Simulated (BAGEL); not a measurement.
# C2H7BO (SMILES CB(C)O): RI-MP2/6-31G(d) (density fitting with qzvpp-jkfit, spherical functions)

What is the energy change on altering one bond length of C2H7BO at RI-MP2/6-31G* (density fitting with qzvpp-jkfit, spherical functions)? 

Program for the calculation: BAGEL 1.2.2.

## 1. The structure to begin with

The species is C2H7BO (11 atoms), typed as a singlet with charge 0. SMILES: `CB(C)O`. Geometry: relaxed at PBE0-D4/def2-TZVP.

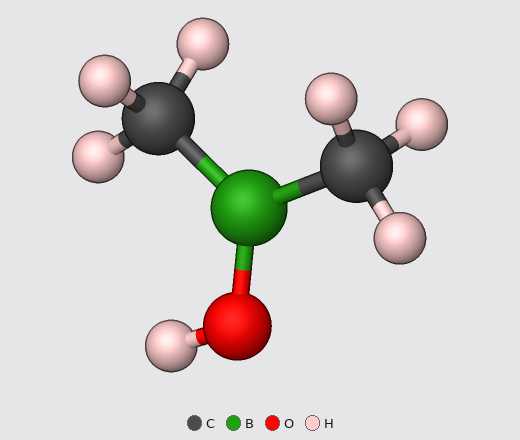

Viewed from a chosen angle; carbon dark grey, boron green, oxygen red, hydrogen pink.

## 2. The energy at RI-MP2/6-31G(d) (density fitting with qzvpp-jkfit, spherical functions)

Input file input.json:

```json
{ "bagel": [

{
  "title": "molecule",
  "basis": "6-31gs.json",
  "df_basis": "qzvpp-jkfit",
  "angstrom": "true",
  "geometry": [
    { "atom": "C", "xyz": [      -0.082200,       1.350800,      -0.617000 ] },
    { "atom": "B", "xyz": [      -0.214900,      -0.175100,      -0.275700 ] },
    { "atom": "C", "xyz": [       0.473200,      -0.810900,       0.991300 ] },
    { "atom": "O", "xyz": [      -0.955400,      -0.936000,      -1.131500 ] },
    { "atom": "H", "xyz": [      -0.432600,       1.593600,      -1.621600 ] },
    { "atom": "H", "xyz": [      -0.678300,       1.935200,       0.094500 ] },
    { "atom": "H", "xyz": [       0.946400,       1.705800,      -0.503200 ] },
    { "atom": "H", "xyz": [       0.148100,      -1.829800,       1.222900 ] },
    { "atom": "H", "xyz": [       1.558200,      -0.841600,       0.835000 ] },
    { "atom": "H", "xyz": [       0.320800,      -0.194800,       1.882300 ] },
    { "atom": "H", "xyz": [      -1.018100,      -1.854200,      -0.856300 ] }
  ]
},

{ "title": "hf" },

{ "title": "mp2", "ncore": 4 }

]}
```

The basis set 6-31G* is read from a file made from the Basis Set Exchange's data (not shown).

Started as:

```sh
$ BAGEL_NUM_THREADS=1 BAGEL input.json > input.out
```

The log of the run:

```text
* using 1 threads per process

  ===============================================================
  ===============================================================

  *** Geometry ***

  { "atom" : "C", "xyz" : [     -0.155335,      2.552642,     -1.165961 ] },
  { "atom" : "B", "xyz" : [     -0.406102,     -0.330891,     -0.520997 ] },
  { "atom" : "C", "xyz" : [      0.894218,     -1.532379,      1.873286 ] },
  { "atom" : "O", "xyz" : [     -1.805444,     -1.768784,     -2.138225 ] },
  { "atom" : "H", "xyz" : [     -0.817496,      3.011468,     -3.064380 ] },
  { "atom" : "H", "xyz" : [     -1.281801,      3.656998,      0.178579 ] },
  { "atom" : "H", "xyz" : [      1.788437,      3.223495,     -0.950910 ] },
  { "atom" : "H", "xyz" : [      0.279868,     -3.457821,      2.310946 ] },
  { "atom" : "H", "xyz" : [      2.944571,     -1.590394,      1.577921 ] },
  { "atom" : "H", "xyz" : [      0.606224,     -0.368119,      3.557031 ] },
  { "atom" : "H", "xyz" : [     -1.923930,     -3.503930,     -1.618172 ] },

  Number of auxiliary basis functions:      428

  Since a DF basis is specified, we compute 2- and 3-index integrals:
    o Being stored without compression. Storage requirement is 0.017 GB

  Number of basis functions:       70
  Number of electrons      :       32

    * METHOD: MOLECULE                             0.23

  *** RHF ***

  === Nuclear Repulsion ===
   113.5498242436

      * DIIS with orbital gradients will be used.

  === RHF iteration (6-31gs.json) ===
      0       -179.21011601          0.02319401           0.03
      1       -179.37025946          0.01226116           0.03
      2       -179.41915288          0.00225769           0.03
      3       -179.42112392          0.00067088           0.03
      4       -179.42130408          0.00007948           0.03
      5       -179.42130846          0.00001368           0.03
      6       -179.42130860          0.00000433           0.03
      7       -179.42130861          0.00000139           0.03
      8       -179.42130861          0.00000038           0.03
      9       -179.42130861          0.00000012           0.03
     10       -179.42130861          0.00000005           0.03
     11       -179.42130861          0.00000001           0.03
     12       -179.42130861          0.00000000           0.04
    * SCF iteration converged.

    * Permanent dipole moment:
           (   -0.153982,     0.437289,    -0.416209) a.u.

    * METHOD: HF                                   0.49

  *** RHF ***

  === Nuclear Repulsion ===
   113.5498242436

      * DIIS with orbital gradients will be used.

  === RHF iteration (6-31gs.json) ===
      0       -179.42130861          0.00000000           0.03
    * SCF iteration converged.

    * Permanent dipole moment:
           (   -0.153982,     0.437289,    -0.416209) a.u.

  === DF-MP2 calculation ===

    * freezing 4 orbitals
    * 3-index integral transformation done
    * assembly done

      MP2 correlation energy:   -0.5131383766      0.02

      MP2 total energy:       -179.9344469913

    * METHOD: MP2                                  0.11

  ===============================================================
```

Wall time 1.1 s (1 thread of Intel Xeon Platinum 8488C (Sapphire Rapids), shared host); peak memory 0.089 GiB.

## 3. The distorted shape at the same level

Input file input.json:

```json
{ "bagel": [

{
  "title": "molecule",
  "basis": "6-31gs.json",
  "df_basis": "qzvpp-jkfit",
  "angstrom": "true",
  "geometry": [
    { "atom": "C", "xyz": [   -0.032039,    2.085374,   -0.837164 ] },
    { "atom": "B", "xyz": [   -0.164739,    0.559474,   -0.495864 ] },
    { "atom": "C", "xyz": [    0.523361,   -0.076326,    0.771136 ] },
    { "atom": "O", "xyz": [   -0.905239,   -0.201426,   -1.351664 ] },
    { "atom": "H", "xyz": [   -0.382439,    2.328174,   -1.841764 ] },
    { "atom": "H", "xyz": [   -0.628139,    2.669774,   -0.125664 ] },
    { "atom": "H", "xyz": [    0.996561,    2.440374,   -0.723364 ] },
    { "atom": "H", "xyz": [    0.198261,   -1.095226,    1.002736 ] },
    { "atom": "H", "xyz": [    1.608361,   -0.107026,    0.614836 ] },
    { "atom": "H", "xyz": [    0.370961,    0.539774,    1.662136 ] },
    { "atom": "H", "xyz": [   -1.018100,   -1.854200,   -0.856300 ] }
  ]
},
{
  "title": "hf"
},
{
  "title": "mp2",
  "ncore": 4
}

]}
```

The basis set 6-31G* is read from a file made from the Basis Set Exchange's data (not shown).

Started as:

```sh
$ BAGEL_NUM_THREADS=1 BAGEL input.json > input.out
```

The log of the run:

```text
* using 1 threads per process

  ===============================================================
  ===============================================================

  *** Geometry ***

  { "atom" : "C", "xyz" : [     -0.060545,      3.940786,     -1.582011 ] },
  { "atom" : "B", "xyz" : [     -0.311312,      1.057253,     -0.937047 ] },
  { "atom" : "C", "xyz" : [      0.989009,     -0.144235,      1.457236 ] },
  { "atom" : "O", "xyz" : [     -1.710654,     -0.380640,     -2.554275 ] },
  { "atom" : "H", "xyz" : [     -0.722705,      4.399611,     -3.480430 ] },
  { "atom" : "H", "xyz" : [     -1.187011,      5.045142,     -0.237471 ] },
  { "atom" : "H", "xyz" : [      1.883227,      4.611639,     -1.366960 ] },
  { "atom" : "H", "xyz" : [      0.374659,     -2.069677,      1.894896 ] },
  { "atom" : "H", "xyz" : [      3.039362,     -0.202250,      1.161872 ] },
  { "atom" : "H", "xyz" : [      0.701015,      1.020025,      3.140982 ] },
  { "atom" : "H", "xyz" : [     -1.923930,     -3.503930,     -1.618172 ] },

  Number of auxiliary basis functions:      428

  Since a DF basis is specified, we compute 2- and 3-index integrals:
    o Being stored without compression. Storage requirement is 0.017 GB

  Number of basis functions:       70
  Number of electrons      :       32

    * METHOD: MOLECULE                             0.17

  *** RHF ***

  === Nuclear Repulsion ===
   110.8935986658

      * DIIS with orbital gradients will be used.

  === RHF iteration (6-31gs.json) ===
      0       -178.91645505          0.02674028           0.03
      1       -179.01016971          0.02636314           0.03
      2       -179.24578870          0.00307734           0.03
      3       -179.25050185          0.00118556           0.03
      4       -179.25132786          0.00029393           0.03
      5       -179.25143042          0.00012370           0.03
      6       -179.25144833          0.00004026           0.03
      7       -179.25145005          0.00001530           0.03
      8       -179.25145035          0.00001042           0.03
      9       -179.25145049          0.00000406           0.03
     10       -179.25145052          0.00000141           0.03
     11       -179.25145052          0.00000057           0.03
     12       -179.25145052          0.00000022           0.03
     13       -179.25145052          0.00000011           0.03
     14       -179.25145052          0.00000003           0.03
     15       -179.25145052          0.00000001           0.03
     16       -179.25145052          0.00000001           0.03
    * SCF iteration converged.

    * Permanent dipole moment:
           (   -0.192949,     0.401575,    -0.462465) a.u.

    * METHOD: HF                                   0.59

  *** RHF ***

  === Nuclear Repulsion ===
   110.8935986658

      * DIIS with orbital gradients will be used.

  === RHF iteration (6-31gs.json) ===
      0       -179.25145052          0.00000001           0.03
    * SCF iteration converged.

    * Permanent dipole moment:
           (   -0.192949,     0.401575,    -0.462466) a.u.

  === DF-MP2 calculation ===

    * freezing 4 orbitals
    * 3-index integral transformation done
    * assembly done

      MP2 correlation energy:   -0.5529543175      0.02

      MP2 total energy:       -179.8044048387

    * METHOD: MP2                                  0.10

  ===============================================================
```

It took 1.1 s on 1 thread of Intel Xeon Platinum 8488C (Sapphire Rapids), shared host.

## 4. Summary of results

Level: RI-MP2/6-31G* (density fitting with qzvpp-jkfit, spherical functions), 4 core orbitals frozen.

| quantity | value |
| --- | --- |
| first shape: total energy | -179.93445 Eh |
| first shape: correlation energy (4 core orbitals frozen) | -513.1 mEh |
| distorted shape: total energy | -179.80440 Eh |
| distorted shape: correlation energy (4 core orbitals frozen) | -553.0 mEh |
| energy change with the O4–H11 bond stretched from 0.961 to 1.729 Å | 3.539 eV |

One bond (distorted shape) is far stretched, which a spin-restricted single reference describes badly; perturbation theory on it can break down and give far too much correlation. With the O4–H11 bond stretched from 0.961 to 1.729 Å the energy rises by 3.54 eV (82 kcal/mol). The first shape isn't relaxed at this level, so the change isn't measured from a minimum. A restricted reference can't describe the breaking bond well at this length.
